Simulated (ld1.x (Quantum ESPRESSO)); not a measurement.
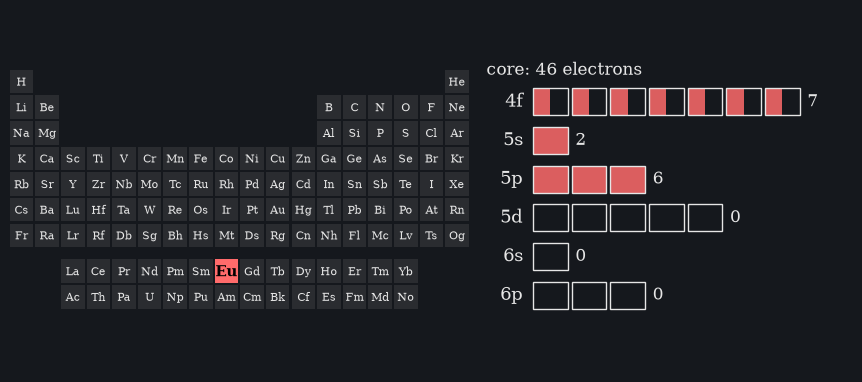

**Figure 1.** Left, the place of europium in the periodic table; right, the valence shells of the reference configuration: a box for each of the 2l + 1 orbitals, shaded by the share of the shell that is filled, with the electron count at the right.

**Pseudopotential generation, with input and output: Eu**

System: europium (Eu, Z = 63), core [Kr] 4d10, reference valence 4f7 5s2 5p6 5d0 6s0 6p0 (an ion of charge +2), valence charge 17.
Method: PAW potential, PBE, scalar-relativistic, made with ld1.x (Quantum ESPRESSO) 7.5.

The input:
```
 &input
   title='Eu', zed=63., rel=1, dft='PBE', iswitch=3,
   config='[Xe] 4f7 5d0 6s0 6p0',
   nld=4, rlderiv=4.00, eminld=-6.0, emaxld=5.0, deld=0.02
 /
 &inputp
   pseudotype=3, lpaw=.true., tm=.true., lloc=-1, rcloc=1.25,
   nlcc=.true., rcore=0.85,
   which_augfun='BESSEL', rmatch_augfun=1.20,
   file_pseudopw='Eu.UPF', file_wfcaegen='ae.wfc', file_wfcncgen='nc.wfc', file_beta='beta', file_chi='chi', file_wfcusgen='us.wfc'
 /
8
5S  1  0   2.00   0.00  1.85  2.20  0.0
6S  2  0   0.00   0.00  1.85  2.20  0.0
5P  2  1   6.00   0.00  2.65  3.05  0.0
6P  3  1   0.00   0.00  2.65  3.05  0.0
5D  3  2   0.00   0.00  2.75  3.70  0.0
5D  3  2   0.00   1.80  2.75  3.70  0.0
4F  4  3   7.00   0.00  1.10  1.30  0.0
4F  4  3   0.00  -0.50  1.10  1.30  0.0
 &test
   configts(1)='4f7 5s2 5p6 5d0 6s0 6p0'
 /
```

Hardware: 1 CPU thread, shared host.

Command:
```bash
ld1.x < Eu.in > Eu.out
```

Output:
```
     Program LD1 v.7.5
     --------------------------- All-electron run ----------------------------

     Eu
     scalar relativistic calculation

     atomic number is 63.00
     dft =PBE   lsd =0 sic =0 latt =0  beta=0.20 tr2=1.0E-14
     Exchange-correlation= PBE
                           (   1   4   3   4   0   0   0)
     mesh =1261 r(mesh) = 100.16965 a.u. xmin = -7.00 dx = 0.01250
     1 Ry =  13.60569312 eV, c = 137.03599908

     n l     nl                  e(Ry)          e(Ha)          e(eV)
     1 0     1S 1( 2.00)     -3556.2312     -1778.1156    -48384.9900
     2 0     2S 1( 2.00)      -584.8002      -292.4001     -7956.6123
     2 1     2P 1( 6.00)      -521.1085      -260.5543     -7090.0429
     3 0     3S 1( 2.00)      -129.4521       -64.7260     -1761.2855
     3 1     3P 1( 6.00)      -109.6341       -54.8171     -1491.6479
     4 0     4S 1( 2.00)       -26.4882       -13.2441      -360.3907
     4 1     4P 1( 6.00)       -19.9714        -9.9857      -271.7244
     3 2     3D 1(10.00)       -83.1548       -41.5774     -1131.3786
     5 0     5S 1( 2.00)        -4.2801        -2.1401       -58.2337
     5 1     5P 1( 6.00)        -2.7391        -1.3695       -37.2667
     4 2     4D 1(10.00)       -10.8960        -5.4480      -148.2482
     4 3     4F 1( 7.00)        -1.1869        -0.5935       -16.1487
     5 2     5D 1( 0.00)        -1.0012        -0.5006       -13.6214
     6 0     6S 1( 0.00)        -1.0265        -0.5132       -13.9657
     6 1     6P 1( 0.00)        -0.7271        -0.3636        -9.8930

     final scf error:  2.2E-15 reached in  30 iterations

     Etot =  -21686.866256 Ry,  -10843.433128 Ha, -295064.847080 eV

     Ekin =   23235.832251 Ry,   11617.916125 Ha,  316139.603060 eV
     Encl =  -52802.471016 Ry,  -26401.235508 Ha, -718414.216775 eV
     Eh   =    8363.211881 Ry,    4181.605940 Ha,  113787.294371 eV
     Exc  =    -483.439372 Ry,    -241.719686 Ha,   -6577.527737 eV

     normalization and overlap integrals

     s(1S/1S) =  1.000000  <r> =   0.0223  <r2> =    0.0007  r(max) =   0.0142
     s(2S/2S) =  1.000000  <r> =   0.0951  <r2> =    0.0107  r(max) =   0.0806
     s(2P/2P) =  1.000000  <r> =   0.0839  <r2> =    0.0086  r(max) =   0.0652
     s(3S/3S) =  1.000000  <r> =   0.2495  <r2> =    0.0711  r(max) =   0.2275
     s(3P/3P) =  1.000000  <r> =   0.2480  <r2> =    0.0713  r(max) =   0.2247
     s(4S/4S) =  1.000000  <r> =   0.5661  <r2> =    0.3616  r(max) =   0.5256
     s(4P/4P) =  1.000000  <r> =   0.5995  <r2> =    0.4087  r(max) =   0.5526
     s(3D/3D) =  1.000000  <r> =   0.2259  <r2> =    0.0600  r(max) =   0.1839
     s(5S/5S) =  1.000000  <r> =   1.3790  <r2> =    2.1392  r(max) =   1.2298
     s(5P/5P) =  1.000000  <r> =   1.6167  <r2> =    2.9656  r(max) =   1.4111
     s(4D/4D) =  1.000000  <r> =   0.6543  <r2> =    0.4970  r(max) =   0.5737
     s(4F/4F) =  1.000000  <r> =   0.9559  <r2> =    1.2388  r(max) =   0.5956
     s(5D/5D) =  1.000000  <r> =   2.5231  <r2> =    7.4329  r(max) =   2.0024
     s(6S/6S) =  1.000000  <r> =   3.5125  <r2> =   13.7671  r(max) =   3.1799
     s(6P/6P) =  1.000000  <r> =   4.2821  <r2> =   20.5142  r(max) =   3.8840

     ------------------------ End of All-electron run ------------------------

     --------------------- Generating PAW atomic setup --------------------

      Generating local potential from pseudized AE potential:
      Matching radius rcloc =   1.2500

      Local pseudo, rcloc= 1.261 Estimated cut-off energy=    15.24 Ry

      Computing core charge for nlcc:

       r > 0.86 : true rho core
       r < 0.86 : rho core = a sin(br)/r    a=  36.69  b=   3.10

      Integrated core pseudo-charge :  13.47
      Wfc-us  5S rcutus= 2.186  Estimated cut-off energy=    11.51 Ry
      Wfc-us  6S rcutus= 2.186  Estimated cut-off energy=    23.26 Ry
      Wfc-us  5P rcutus= 3.025  Estimated cut-off energy=     9.64 Ry
      Wfc-us  6P rcutus= 3.025  Estimated cut-off energy=    18.24 Ry
      Wfc-us  5D rcutus= 3.695  Estimated cut-off energy=     8.71 Ry
      Wfc-us  5D rcutus= 3.695  Estimated cut-off energy=    10.52 Ry
      Wfc-us  4F rcutus= 1.293  Estimated cut-off energy=    94.42 Ry
           3        1262        1261   100.16965250934959

 %%%%%%%%%%%%%%%%%%%%%%%%%%%%%%%%%%%%%%%%%%%%%%%%%%%%%%%%%%%%%%%%%%%%%%%%%%%%%%
     Error in routine compute_chi (1):
     n is too large
 %%%%%%%%%%%%%%%%%%%%%%%%%%%%%%%%%%%%%%%%%%%%%%%%%%%%%%%%%%%%%%%%%%%%%%%%%%%%%%

     stopping ...
```

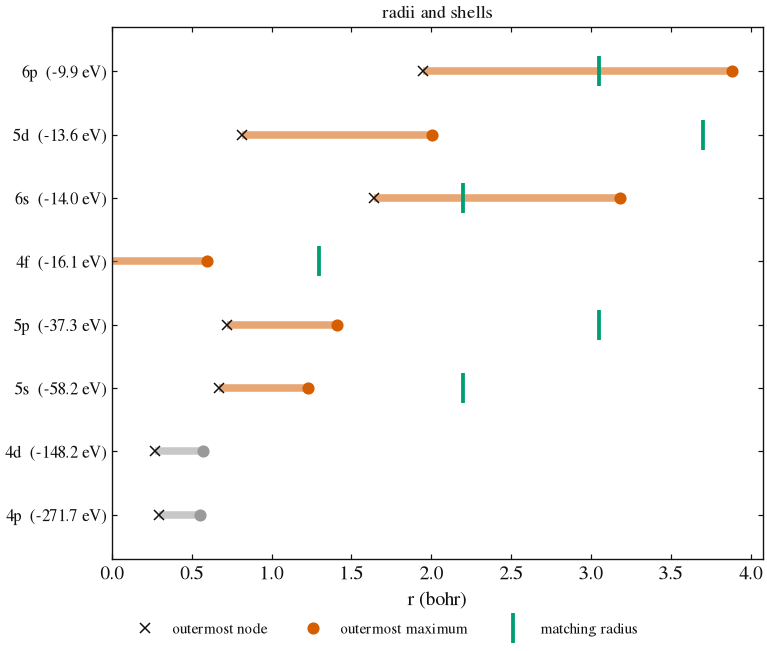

**Figure 2.** Outer shells of the all-electron reference atom: each bar runs from the outermost node (or the nucleus) to the outermost maximum of u(r); the tick is the radius chosen for the pseudo-wave. Shells without a tick have no pseudo-wave of their own. Levels, nodes and maxima are from ld1.x, scalar-relativistic.

- Radii against the shells: 5s: 2.20 bohr, outside the maximum; 5p: 3.05 bohr, outside the maximum; 4f: 1.30 bohr, outside the maximum; 6s: 2.20 bohr, between node and maximum; 5d: 3.70 bohr, outside the maximum; 6p: 3.05 bohr, between node and maximum.

What the run reported:

- outcome: ended with an error

What went wrong:

The generator stopped with the message “compute_chi: n is too large”. In words: the routine that builds χ = (ε − T − V_loc)φ ran off the radial mesh.

Cost: the calculation behind this lasted 0.13 s of wall time on one thread (processor not recorded).
